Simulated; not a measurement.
# C$_{7}$H$_{21}$N$_{3}$Si (SiMe(NMe2)3): what the fields show

```yaml
atoms:
  - { symbol: Si, position_ang: [0.0058, -0.0023, 0.5155] }
  - { symbol: C, position_ang: [0.0283, -0.0107, 2.3951] }
  - { symbol: H, position_ang: [0.6877, -0.8039, 2.7843] }
  - { symbol: H, position_ang: [-0.9791, -0.1843, 2.8081] }
  - { symbol: H, position_ang: [0.3913, 0.9496, 2.7971] }
  - { symbol: N, position_ang: [1.6390, -0.0723, -0.0878] }
  - { symbol: C, position_ang: [2.0244, -0.8183, -1.2622] }
  - { symbol: C, position_ang: [2.6754, 0.8002, 0.4138] }
  - { symbol: H, position_ang: [2.2889, -0.1598, -2.1184] }
  - { symbol: H, position_ang: [1.2005, -1.4731, -1.5839] }
  - { symbol: H, position_ang: [2.9092, -1.4579, -1.0652] }
  - { symbol: H, position_ang: [2.3398, 1.3261, 1.3213] }
  - { symbol: H, position_ang: [3.5932, 0.2353, 0.6759] }
  - { symbol: H, position_ang: [2.9731, 1.5755, -0.3252] }
  - { symbol: N, position_ang: [-0.7576, 1.4583, -0.0503] }
  - { symbol: C, position_ang: [-0.3286, 2.1748, -1.2282] }
  - { symbol: C, position_ang: [-2.0172, 1.9203, 0.4852] }
  - { symbol: H, position_ang: [-1.0500, 2.0842, -2.0698] }
  - { symbol: H, position_ang: [0.6423, 1.7898, -1.5748] }
  - { symbol: H, position_ang: [-0.2104, 3.2586, -1.0233] }
  - { symbol: H, position_ang: [-2.2853, 1.3607, 1.3951] }
  - { symbol: H, position_ang: [-1.9756, 2.9953, 0.7553] }
  - { symbol: H, position_ang: [-2.8557, 1.8004, -0.2349] }
  - { symbol: N, position_ang: [-0.8832, -1.3848, -0.0631] }
  - { symbol: C, position_ang: [-0.6337, -2.7169, 0.4371] }
  - { symbol: C, position_ang: [-1.7484, -1.3496, -1.2184] }
  - { symbol: H, position_ang: [-1.5753, -3.2286, 0.7230] }
  - { symbol: H, position_ang: [0.0106, -2.6859, 1.3298] }
  - { symbol: H, position_ang: [-0.1283, -3.3649, -0.3116] }
  - { symbol: H, position_ang: [-1.9139, -0.3096, -1.5378] }
  - { symbol: H, position_ang: [-1.3286, -1.9079, -2.0838] }
  - { symbol: H, position_ang: [-2.7387, -1.7984, -0.9980] }
```

Geometry: r2SCAN-D4/def2-SVP.

Level of theory: RKS PBE0-D4/def2-TZVP.

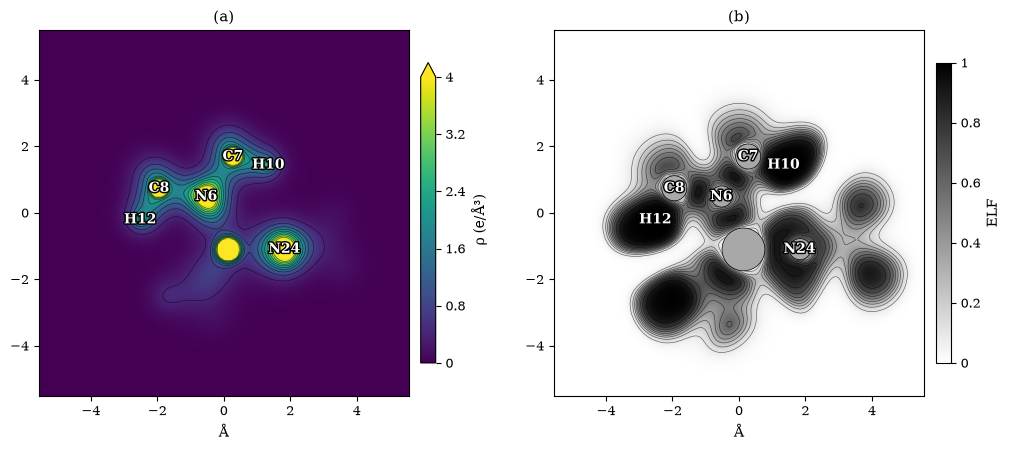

Figure 1. (a) electron density; (b) ELF on the plane of atoms C7, N6 and C8. Grey discs cover the atomic cores in the ELF map.

Describe what can be read from this map.

Answer. The plane passes through N, C and H nuclei. C–N (1.44 Å): ρ at the midpoint is about 1.9 e/Å³; the ELF peaks at about 0.90 between the atoms: localised, covalent bonding. C–H (1.10 Å): ρ is about 2 e/Å³ halfway; the ELF climbs to about 1 towards the hydrogen, as it does in any bond to H; an ordinary covalent bond to hydrogen. The ELF also peaks beside N24, away from the bonds: lone-pair regions.

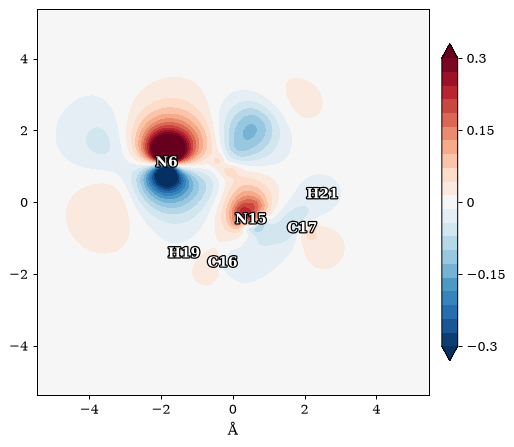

Figure 2. The HOMO on the plane of atoms C16, N15 and C17 (values in Å⁻³ᐟ²; the overall sign is arbitrary).

Where does this orbital lie, and at what energy?

Answer. Its weight (Hirshfeld) is mainly on N24 (about 20 %), N15 (about 20 %), N6 (about 20 %) and Si1 (about 10 %). Its energy is −5.89 eV.

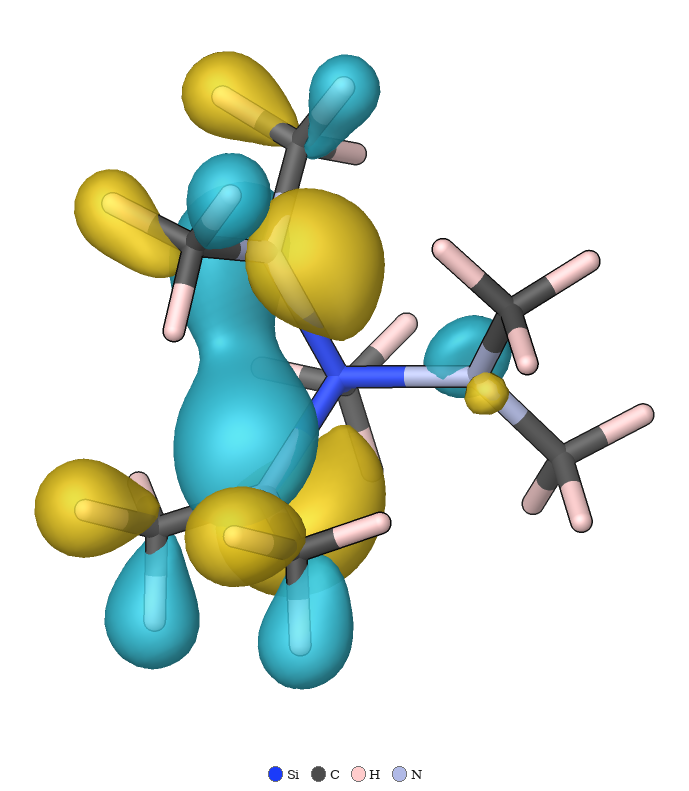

Figure 3. The HOMO−1 at ±0.1 Å⁻³ᐟ² (yellow and cyan are the two phases), seen across its widest extent.

Where does this orbital lie, and at what energy?

Answer. It lies mainly on N24 (about 30 %), N6 (about 20 %) and Si1 (about 10 %). It is one of a degenerate set, so its orientation is arbitrary. Its energy is −6.18 eV.

Timing: the PBE0-D4/def2-TZVP single point behind this (32 atoms in its input) took 26 s of wall time on 4 threads of Arm Neoverse V2. Launch command: `dft run in.yaml --threads 4 --pin off --events-out ev --progress --plain --max-ram 6963MiB`. The host was shared, and the program was a development build.
